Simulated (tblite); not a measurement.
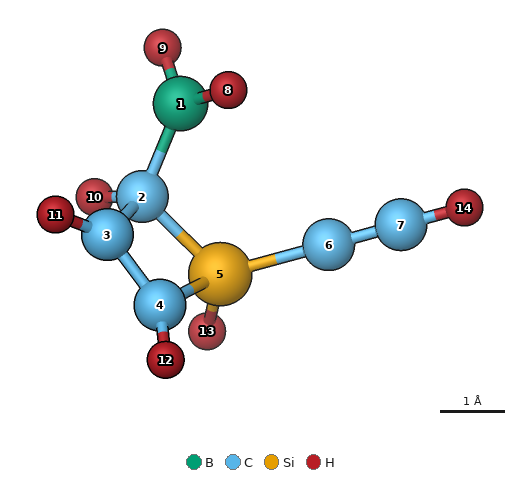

Figure 1. The starting structure (ball-and-stick view, seen at a tilt; atoms are numbered from 1 in the order of the input). Bond lengths as drawn: B–C 1.60 Å, B–H 1.18 Å, C–C 1.21 to 1.51 Å, C–H 1.06 to 1.10 Å, C–Si 1.74 to 1.83 Å and H–Si 1.47 Å.

# Geometry relaxation of C5H7BSi (part 1 of 4)

- system: C5H7BSi
- method: GFN2-xTB geometry optimisation, gas phase (tblite 0.8.0)

It belongs to a series of runs on one base structure; here: C replaced by Si.

### Output
```
step      E/eV     max force
  0    -463.61185    7.633
  1    -464.28168    3.103
  2    -464.27706    5.143
  3    -464.43975    1.036
  4    -464.48000    0.851
  5    -464.52367    0.973
  6    -464.56816    0.437
  7    -464.59180    0.348
  8    -464.60632    0.209
  9    -464.61270    0.187
 10    -464.61841    0.209
 11    -464.62396    0.231
 12    -464.62874    0.158
 13    -464.63234    0.174
 14    -464.63573    0.170
 15    -464.63978    0.188
 16    -464.64404    0.169
 17    -464.64781    0.175
 18    -464.65138    0.166
 19    -464.65558    0.184
 20    -464.66090    0.219
 21    -464.66633    0.174
 22    -464.67070    0.180
 23    -464.67459    0.185
 24    -464.67946    0.186
 25    -464.68504    0.181
 26    -464.68950    0.165
 27    -464.69198    0.132
 28    -464.69317    0.083
 29    -464.69407    0.077
 30    -464.69471    0.067
 31    -464.69509    0.072
 32    -464.69539    0.045
 33    -464.69565    0.039
 34    -464.69582    0.039
 35    -464.69600    0.031
 36    -464.69613    0.028
 37    -464.69632    0.039
 38    -464.69658    0.044
 39    -464.69689    0.042
 40    -464.69712    0.028
 41    -464.69725    0.025
 42    -464.69735    0.026
 43    -464.69751    0.027
 44    -464.69773    0.036
 45    -464.69799    0.039
 46    -464.69825    0.040
 47    -464.69854    0.042
 48    -464.69889    0.046
 49    -464.69928    0.057
 50    -464.69962    0.052
 51    -464.69985    0.038
 52    -464.70002    0.031
 53    -464.70016    0.033
 54    -464.70033    0.038
 55    -464.70052    0.044
 56    -464.70074    0.057
 57    -464.70100    0.057
 58    -464.70130    0.050
 59    -464.70157    0.055
 60    -464.70176    0.038
 61    -464.70188    0.032
 62    -464.70198    0.025
 63    -464.70208    0.027
 64    -464.70217    0.024
 65    -464.70222    0.017
 66    -464.70225    0.013
 67    -464.70226    0.011
 68    -464.70227    0.006
```

### Trajectory as extended XYZ (Å, eV, eV/Å), 57 of the 69 frames kept, from step=0 to step=68
```
14
Properties=species:S:1:pos:R:3:forces:R:3 step=0 energy=-463.61185
B    -0.3253    1.7616    0.4032   -0.3150  -0.0350  -0.4810
C    -0.9725    0.5341   -0.3902   -3.8400   6.1290   2.4400
C    -1.6722   -0.4179    0.5553    1.8070  -2.4260  -1.3860
C    -0.9077   -1.5180    0.2180   -1.8640  -0.7360   1.8930
Si    0.2030   -0.6297   -0.9360    3.0760  -3.7490  -2.4140
C     1.8793   -0.4782   -0.2630    1.6810   0.2120   0.4180
C     2.9967   -0.3738    0.1898   -0.3740  -0.0650  -0.1960
H     0.3456    1.5933    1.3642   -0.3470  -0.0710  -0.2560
H    -0.4886    2.8594    0.0010    0.1590  -0.1400   0.0770
H    -1.6398    0.8626   -1.1980   -0.1020   0.2560   0.2460
H    -2.5291   -0.2815    1.2176    0.5480   0.0120  -0.4230
H    -0.9286   -2.5617    0.5572   -0.3330   0.5200   0.2670
H     0.0622   -1.0615   -2.3310    0.2310   0.1200  -0.0850
H     3.9763   -0.2890    0.5898   -0.3270  -0.0270  -0.1020
14
Properties=species:S:1:pos:R:3:forces:R:3 step=1 energy=-464.28168
B    -0.3298    1.7611    0.3963   -0.0580   0.5930   0.0600
C    -1.0274    0.6217   -0.3553   -0.0520   0.1230   1.0920
C    -1.6464   -0.4526    0.5355   -0.5820   0.5480  -0.1590
C    -0.9343   -1.5285    0.2451    0.7190  -0.8950  -0.3100
Si    0.2469   -0.6832   -0.9705   -0.7650  -0.3900   0.8110
C     1.9033   -0.4752   -0.2571   -1.6550  -0.1940  -1.0000
C     2.9914   -0.3748    0.1870    2.8850   0.2190   1.1200
H     0.3407    1.5923    1.3606   -0.3510  -0.0990  -0.2590
H    -0.4863    2.8574    0.0021    0.2630   0.0660  -0.0130
H    -1.6413    0.8662   -1.1944   -0.7210   0.5120  -0.2420
H    -2.5212   -0.2814    1.2115    0.9570  -0.2600  -0.6990
H    -0.9334   -2.5543    0.5610   -0.4590  -0.0930   0.5250
H     0.0655   -1.0598   -2.3322    0.1610  -0.1390  -0.8490
H     3.9717   -0.2894    0.5883   -0.3400   0.0070  -0.0780
14
Properties=species:S:1:pos:R:3:forces:R:3 step=2 energy=-464.27706
B    -0.3314    1.7691    0.3959    0.0150   0.5480   0.2070
C    -1.0380    0.6391   -0.3342   -0.1500  -0.4470   0.2360
C    -1.6497   -0.4514    0.5297    0.0850  -0.1520  -0.3290
C    -0.9293   -1.5426    0.2457    0.1750   0.2610  -0.2510
Si    0.2444   -0.6982   -0.9657   -1.2870  -0.1580   0.3980
C     1.8851   -0.4773   -0.2696    4.6800   0.4020   1.6210
C     3.0296   -0.3719    0.2017   -4.7120  -0.4780  -2.0060
H     0.3350    1.5907    1.3564   -0.2860  -0.0740  -0.1650
H    -0.4824    2.8580    0.0021    0.2620   0.2370  -0.0890
H    -1.6513    0.8738   -1.1971   -0.4320   0.4050   0.1720
H    -2.5068   -0.2849    1.2009    0.5730  -0.2230  -0.4230
H    -0.9405   -2.5542    0.5688   -0.4390  -0.4240   0.5860
H     0.0682   -1.0614   -2.3440    0.1610  -0.0580  -0.5750
H     3.9662   -0.2894    0.5870    1.3540   0.1630   0.6170
14
Properties=species:S:1:pos:R:3:forces:R:3 step=4 energy=-464.48000
B    -0.3331    1.7852    0.4006   -0.2040   0.0600  -0.0170
C    -1.0461    0.6374   -0.3227   -0.0520   0.0720  -0.1850
C    -1.6450   -0.4595    0.5169   -0.2160   0.1930  -0.0150
C    -0.9267   -1.5437    0.2432    0.1180  -0.8360   0.1080
Si    0.2234   -0.7053   -0.9518    0.2050   0.0700  -0.1720
C     1.9152   -0.4763   -0.2683   -0.3350  -0.1070  -0.4010
C     3.0149   -0.3749    0.1934    0.5110   0.0080   0.1630
H     0.3249    1.5881    1.3509   -0.1470  -0.0350   0.0250
H    -0.4731    2.8661   -0.0010    0.2250   0.3260  -0.1280
H    -1.6666    0.8883   -1.1904   -0.2410   0.2830   0.4140
H    -2.4873   -0.2924    1.1866    0.2300  -0.2030  -0.1820
H    -0.9562   -2.5639    0.5883   -0.3760   0.0530   0.3630
H     0.0746   -1.0629   -2.3627    0.1900   0.0690  -0.0470
H     3.9805   -0.2866    0.5949    0.0920   0.0470   0.0760
14
Properties=species:S:1:pos:R:3:forces:R:3 step=5 energy=-464.52367
B    -0.3384    1.7957    0.4028   -0.2750  -0.0970  -0.1460
C    -1.0558    0.6428   -0.3195    0.2300  -0.0120  -0.1670
C    -1.6422   -0.4657    0.5067   -0.0600   0.0600  -0.0030
C    -0.9268   -1.5586    0.2464    0.0830  -0.4090  -0.0040
Si    0.2191   -0.7106   -0.9494    0.3430   0.1090  -0.2820
C     1.9241   -0.4781   -0.2768   -0.6640  -0.1400  -0.5030
C     3.0188   -0.3763    0.1927    0.9110   0.0520   0.3370
H     0.3159    1.5859    1.3481   -0.0880  -0.0080   0.1110
H    -0.4630    2.8778   -0.0054    0.2050   0.2570  -0.1070
H    -1.6798    0.9025   -1.1768   -0.2770   0.2520   0.2940
H    -2.4718   -0.3008    1.1749   -0.0880  -0.1580   0.0460
H    -0.9734   -2.5687    0.6074   -0.3220  -0.0320   0.3330
H     0.0824   -1.0622   -2.3741    0.1850   0.1080   0.1390
H     3.9902   -0.2841    0.6008   -0.1840   0.0170  -0.0480
14
Properties=species:S:1:pos:R:3:forces:R:3 step=6 energy=-464.56816
B    -0.3507    1.8071    0.4024   -0.1630  -0.1130  -0.1490
C    -1.0625    0.6478   -0.3184    0.3650  -0.1510  -0.1860
C    -1.6360   -0.4763    0.4921   -0.0600   0.0970   0.1270
C    -0.9268   -1.5777    0.2493    0.1740  -0.1530  -0.1590
Si    0.2185   -0.7156   -0.9519    0.3430   0.0870  -0.2400
C     1.9346   -0.4820   -0.2924   -0.1690  -0.0870  -0.2340
C     3.0288   -0.3783    0.1931    0.3850   0.0150   0.1120
H     0.3027    1.5830    1.3469   -0.0940   0.0460   0.1050
H    -0.4460    2.8973   -0.0131    0.1580   0.0460  -0.0450
H    -1.7026    0.9256   -1.1544   -0.2590   0.1630   0.1520
H    -2.4559   -0.3142    1.1625   -0.3180  -0.1190   0.1950
H    -1.0015   -2.5778    0.6390   -0.2200   0.0500   0.1990
H     0.0961   -1.0589   -2.3856    0.1620   0.1230   0.2340
H     4.0006   -0.2804    0.6082   -0.3050  -0.0040  -0.1100
14
Properties=species:S:1:pos:R:3:forces:R:3 step=7 energy=-464.59180
B    -0.3601    1.8123    0.4003   -0.0070  -0.0740  -0.0950
C    -1.0603    0.6467   -0.3229    0.2690  -0.1620  -0.1270
C    -1.6323   -0.4821    0.4856    0.0110  -0.0010   0.1550
C    -0.9245   -1.5901    0.2483    0.1120   0.1110  -0.1670
Si    0.2237   -0.7164   -0.9572    0.2120   0.0150  -0.0780
C     1.9428   -0.4854   -0.3038    0.0720  -0.0510  -0.0930
C     3.0351   -0.3798    0.1925    0.0600  -0.0080  -0.0340
H     0.2929    1.5823    1.3480   -0.1320   0.0830   0.0550
H    -0.4331    2.9096   -0.0186    0.1110  -0.1150  -0.0010
H    -1.7202    0.9420   -1.1375   -0.1900   0.0720   0.0710
H    -2.4526   -0.3243    1.1589   -0.2920  -0.1040   0.1580
H    -1.0221   -2.5824    0.6613   -0.1240   0.1350   0.0770
H     0.1072   -1.0548   -2.3882    0.1440   0.1050   0.1720
H     4.0029   -0.2781    0.6112   -0.2450  -0.0060  -0.0910
14
Properties=species:S:1:pos:R:3:forces:R:3 step=8 energy=-464.60632
B    -0.3658    1.8139    0.3974    0.1110  -0.0530  -0.0490
C    -1.0537    0.6419   -0.3301    0.0540  -0.0840  -0.0170
C    -1.6297   -0.4860    0.4849    0.0390  -0.0030   0.1210
C    -0.9215   -1.5956    0.2448    0.0270   0.1830  -0.0780
Si    0.2314   -0.7156   -0.9620    0.0410  -0.0470   0.0760
C     1.9494   -0.4886   -0.3128    0.1630  -0.0270  -0.0300
C     3.0387   -0.3810    0.1908   -0.1320  -0.0230  -0.1200
H     0.2841    1.5836    1.3498   -0.1530   0.0930   0.0240
H    -0.4229    2.9152   -0.0221    0.0690  -0.1960   0.0130
H    -1.7343    0.9534   -1.1246   -0.0840  -0.0220   0.0400
H    -2.4564   -0.3328    1.1597   -0.1400  -0.1000   0.0360
H    -1.0373   -2.5820    0.6764   -0.0350   0.2040  -0.0300
H     0.1170   -1.0499   -2.3860    0.1310   0.0700   0.0430
H     4.0003   -0.2767    0.6116   -0.0900   0.0050  -0.0290
14
Properties=species:S:1:pos:R:3:forces:R:3 step=10 energy=-464.61841
B    -0.3632    1.8094    0.3923    0.1000  -0.0690  -0.0210
C    -1.0472    0.6350   -0.3358   -0.1650   0.0720   0.1070
C    -1.6275   -0.4854    0.4920    0.0000   0.0690   0.0040
C    -0.9185   -1.5910    0.2399   -0.0580   0.0780   0.0840
Si    0.2392   -0.7161   -0.9618   -0.1020  -0.0410   0.0700
C     1.9549   -0.4928   -0.3225    0.0230  -0.0270  -0.0740
C     3.0391   -0.3824    0.1856   -0.0370  -0.0110  -0.0650
H     0.2713    1.5896    1.3536   -0.0990   0.0460   0.0730
H    -0.4134    2.9077   -0.0241    0.0520  -0.1100  -0.0490
H    -1.7453    0.9571   -1.1145    0.0220  -0.0870   0.0310
H    -2.4668   -0.3432    1.1625    0.0430  -0.0770  -0.0790
H    -1.0468   -2.5697    0.6820    0.0260   0.1050  -0.0490
H     0.1301   -1.0430   -2.3814    0.1140   0.0330  -0.0690
H     3.9935   -0.2756    0.6101    0.0820   0.0190   0.0360
14
Properties=species:S:1:pos:R:3:forces:R:3 step=11 energy=-464.62396
B    -0.3591    1.8054    0.3888    0.0540  -0.0580   0.0030
C    -1.0483    0.6338   -0.3349   -0.1770   0.1040   0.1050
C    -1.6265   -0.4831    0.4958   -0.0520   0.0850  -0.0320
C    -0.9181   -1.5863    0.2393   -0.0670  -0.0010   0.1320
Si    0.2402   -0.7182   -0.9595   -0.0990   0.0090  -0.0090
C     1.9581   -0.4957   -0.3297   -0.0460  -0.0280  -0.0840
C     3.0395   -0.3833    0.1815    0.0470  -0.0010  -0.0170
H     0.2618    1.5941    1.3575   -0.0480   0.0070   0.1200
H    -0.4070    2.9004   -0.0263    0.0570  -0.0310  -0.0990
H    -1.7509    0.9568   -1.1089    0.0400  -0.0880   0.0120
H    -2.4710   -0.3508    1.1616    0.0570  -0.0410  -0.0700
H    -1.0511   -2.5604    0.6836    0.0410  -0.0020  -0.0230
H     0.1401   -1.0386   -2.3811    0.0970   0.0250  -0.0700
H     3.9917   -0.2746    0.6100    0.0970   0.0180   0.0320
14
Properties=species:S:1:pos:R:3:forces:R:3 step=12 energy=-464.62874
B    -0.3546    1.8014    0.3858    0.0100  -0.0210   0.0360
C    -1.0526    0.6348   -0.3316   -0.1160   0.0840   0.0660
C    -1.6263   -0.4802    0.4982   -0.0930   0.0530  -0.0370
C    -0.9188   -1.5822    0.2410   -0.0450  -0.0430   0.1240
Si    0.2393   -0.7204   -0.9576   -0.0570   0.0660  -0.0690
C     1.9617   -0.4990   -0.3384   -0.0620  -0.0230  -0.0610
C     3.0408   -0.3843    0.1772    0.0830   0.0060   0.0080
H     0.2512    1.5982    1.3633   -0.0090  -0.0240   0.1470
H    -0.3991    2.8936   -0.0305    0.0700   0.0230  -0.1380
H    -1.7568    0.9560   -1.1030    0.0270  -0.0670  -0.0240
H    -2.4734   -0.3591    1.1592    0.0080   0.0070  -0.0180
H    -1.0556   -2.5523    0.6863    0.0490  -0.0970   0.0070
H     0.1520   -1.0338   -2.3827    0.0740   0.0240  -0.0470
H     3.9918   -0.2732    0.6106    0.0610   0.0110   0.0050
14
Properties=species:S:1:pos:R:3:forces:R:3 step=13 energy=-464.63234
B    -0.3511    1.7986    0.3843   -0.0180   0.0250   0.0650
C    -1.0582    0.6371   -0.3276   -0.0310   0.0370   0.0220
C    -1.6275   -0.4777    0.4989   -0.1010  -0.0100  -0.0190
C    -0.9200   -1.5796    0.2444   -0.0060  -0.0410   0.0730
Si    0.2373   -0.7212   -0.9571   -0.0120   0.0940  -0.0710
C     1.9648   -0.5020   -0.3461   -0.0340  -0.0120  -0.0190
C     3.0426   -0.3851    0.1735    0.0630   0.0070   0.0050
H     0.2423    1.6010    1.3704    0.0030  -0.0370   0.1380
H    -0.3911    2.8890   -0.0366    0.0870   0.0310  -0.1470
H    -1.7618    0.9549   -1.0985    0.0030  -0.0340  -0.0590
H    -2.4750   -0.3657    1.1567   -0.0640   0.0480   0.0410
H    -1.0590   -2.5482    0.6894    0.0520  -0.1360   0.0220
H     0.1629   -1.0295   -2.3853    0.0510   0.0270  -0.0220
H     3.9931   -0.2719    0.6114    0.0080   0.0020  -0.0290
14
Properties=species:S:1:pos:R:3:forces:R:3 step=15 energy=-464.63978
B    -0.3451    1.7955    0.3864   -0.0690   0.0840   0.0850
C    -1.0701    0.6426   -0.3190    0.0840  -0.0660  -0.0260
C    -1.6359   -0.4752    0.5001   -0.0470  -0.1300   0.0340
C    -0.9224   -1.5758    0.2543    0.0580  -0.0040  -0.0650
Si    0.2325   -0.7166   -0.9587    0.0410   0.0650   0.0380
C     1.9705   -0.5081   -0.3603    0.0320   0.0200   0.0680
C     3.0468   -0.3864    0.1653   -0.0370   0.0020  -0.0310
H     0.2249    1.6041    1.3922   -0.0360  -0.0180   0.0250
H    -0.3697    2.8804   -0.0577    0.1290  -0.0290  -0.0960
H    -1.7704    0.9503   -1.0946   -0.0140   0.0410  -0.0750
H    -2.4835   -0.3745    1.1555   -0.1380   0.0890   0.0910
H    -1.0608   -2.5480    0.6954    0.0580  -0.0730   0.0070
H     0.1867   -1.0195   -2.3916    0.0010   0.0350   0.0220
H     3.9960   -0.2693    0.6103   -0.0620  -0.0160  -0.0790
14
Properties=species:S:1:pos:R:3:forces:R:3 step=16 energy=-464.64404
B    -0.3430    1.7950    0.3903   -0.0980   0.0700   0.0590
C    -1.0755    0.6445   -0.3147    0.0730  -0.0930  -0.0160
C    -1.6434   -0.4760    0.5022   -0.0010  -0.1350   0.0440
C    -0.9228   -1.5737    0.2595    0.0510   0.0010  -0.1050
Si    0.2306   -0.7110   -0.9592    0.0380   0.0160   0.0970
C     1.9727   -0.5110   -0.3664    0.0270   0.0370   0.0880
C     3.0485   -0.3870    0.1600   -0.0660   0.0010  -0.0360
H     0.2150    1.6053    1.4068   -0.0710   0.0060  -0.0530
H    -0.3545    2.8742   -0.0732    0.1480  -0.0670  -0.0460
H    -1.7737    0.9468   -1.0956    0.0110   0.0690  -0.0370
H    -2.4927   -0.3761    1.1578   -0.0950   0.0780   0.0550
H    -1.0581   -2.5503    0.6972    0.0620  -0.0030  -0.0140
H     0.2000   -1.0129   -2.3942   -0.0250   0.0410   0.0470
H     3.9963   -0.2684    0.6073   -0.0520  -0.0200  -0.0830
14
Properties=species:S:1:pos:R:3:forces:R:3 step=17 energy=-464.64781
B    -0.3432    1.7952    0.3948   -0.1140   0.0240   0.0130
C    -1.0788    0.6444   -0.3115    0.0190  -0.0790   0.0110
C    -1.6503   -0.4784    0.5050    0.0340  -0.0860   0.0290
C    -0.9224   -1.5722    0.2624    0.0150  -0.0100  -0.0970
Si    0.2298   -0.7054   -0.9583    0.0130  -0.0300   0.1130
C     1.9734   -0.5126   -0.3696   -0.0090   0.0460   0.0810
C     3.0492   -0.3872    0.1553   -0.0560   0.0040  -0.0230
H     0.2061    1.6063    1.4183   -0.0980   0.0280  -0.1000
H    -0.3393    2.8675   -0.0872    0.1530  -0.0850  -0.0030
H    -1.7750    0.9442   -1.0979    0.0470   0.0730   0.0160
H    -2.5025   -0.3752    1.1611   -0.0110   0.0440  -0.0070
H    -1.0534   -2.5525    0.6972    0.0620   0.0450  -0.0290
H     0.2100   -1.0066   -2.3949   -0.0430   0.0450   0.0660
H     3.9955   -0.2681    0.6030   -0.0110  -0.0190  -0.0700
14
Properties=species:S:1:pos:R:3:forces:R:3 step=18 energy=-464.65138
B    -0.3459    1.7955    0.3988   -0.1070  -0.0330  -0.0360
C    -1.0809    0.6427   -0.3089   -0.0460  -0.0340   0.0370
C    -1.6558   -0.4818    0.5082    0.0470  -0.0070  -0.0010
C    -0.9218   -1.5715    0.2630   -0.0320  -0.0290  -0.0540
Si    0.2297   -0.7008   -0.9558   -0.0190  -0.0570   0.0860
C     1.9730   -0.5129   -0.3706   -0.0550   0.0490   0.0620
C     3.0493   -0.3872    0.1512   -0.0170   0.0090   0.0010
H     0.1970    1.6077    1.4263   -0.1100   0.0420  -0.1050
H    -0.3235    2.8603   -0.0991    0.1430  -0.0820   0.0200
H    -1.7746    0.9432   -1.0996    0.0740   0.0570   0.0620
H    -2.5112   -0.3733    1.1640    0.0760   0.0000  -0.0660
H    -1.0477   -2.5536    0.6963    0.0580   0.0550  -0.0350
H     0.2173   -1.0004   -2.3937   -0.0550   0.0470   0.0780
H     3.9945   -0.2684    0.5977    0.0420  -0.0150  -0.0490
14
Properties=species:S:1:pos:R:3:forces:R:3 step=19 energy=-464.65558
B    -0.3511    1.7953    0.4023   -0.0690  -0.0810  -0.0800
C    -1.0841    0.6401   -0.3052   -0.0970   0.0240   0.0470
C    -1.6609   -0.4859    0.5116    0.0420   0.0750  -0.0380
C    -0.9217   -1.5714    0.2624   -0.0760  -0.0450   0.0050
Si    0.2294   -0.6970   -0.9513   -0.0440  -0.0620   0.0280
C     1.9718   -0.5125   -0.3708   -0.0930   0.0490   0.0460
C     3.0492   -0.3871    0.1466    0.0320   0.0140   0.0300
H     0.1838    1.6102    1.4332   -0.1100   0.0480  -0.0760
H    -0.3023    2.8507   -0.1123    0.1190  -0.0680   0.0290
H    -1.7736    0.9438   -1.0998    0.0790   0.0300   0.0880
H    -2.5195   -0.3718    1.1658    0.1440  -0.0480  -0.1040
H    -1.0409   -2.5538    0.6955    0.0480   0.0290  -0.0290
H     0.2250   -0.9922   -2.3908   -0.0670   0.0450   0.0830
H     3.9941   -0.2689    0.5908    0.0910  -0.0100  -0.0290
14
Properties=species:S:1:pos:R:3:forces:R:3 step=21 energy=-464.66633
B    -0.3671    1.7910    0.4059    0.1010  -0.0620  -0.1120
C    -1.0991    0.6358   -0.2914   -0.0560   0.0930  -0.0320
C    -1.6718   -0.4931    0.5175   -0.0030   0.1300  -0.0830
C    -0.9258   -1.5723    0.2614   -0.0870  -0.0340   0.0810
Si    0.2254   -0.6913   -0.9377   -0.0360   0.0070  -0.0750
C     1.9680   -0.5091   -0.3703   -0.0750   0.0550   0.0730
C     3.0510   -0.3864    0.1342    0.0830   0.0200   0.0650
H     0.1368    1.6209    1.4501   -0.0810   0.0440   0.0430
H    -0.2337    2.8186   -0.1484    0.0360  -0.0650   0.0310
H    -1.7716    0.9488   -1.0933   -0.0170  -0.0190   0.0300
H    -2.5339   -0.3744    1.1640    0.1220  -0.1120  -0.0530
H    -1.0233   -2.5530    0.6952   -0.0060  -0.0780   0.0100
H     0.2454   -0.9655   -2.3796   -0.1040   0.0270   0.0450
H     3.9990   -0.2704    0.5703    0.1220  -0.0070  -0.0220
```

Timing: the GFN2-xTB geometry optimisation behind this (14 atoms in its input) took 0.42 s (wall time) on one thread of Arm Neoverse V1, with a peak memory of 0.18 GiB. The host was shared, so the time is rough.
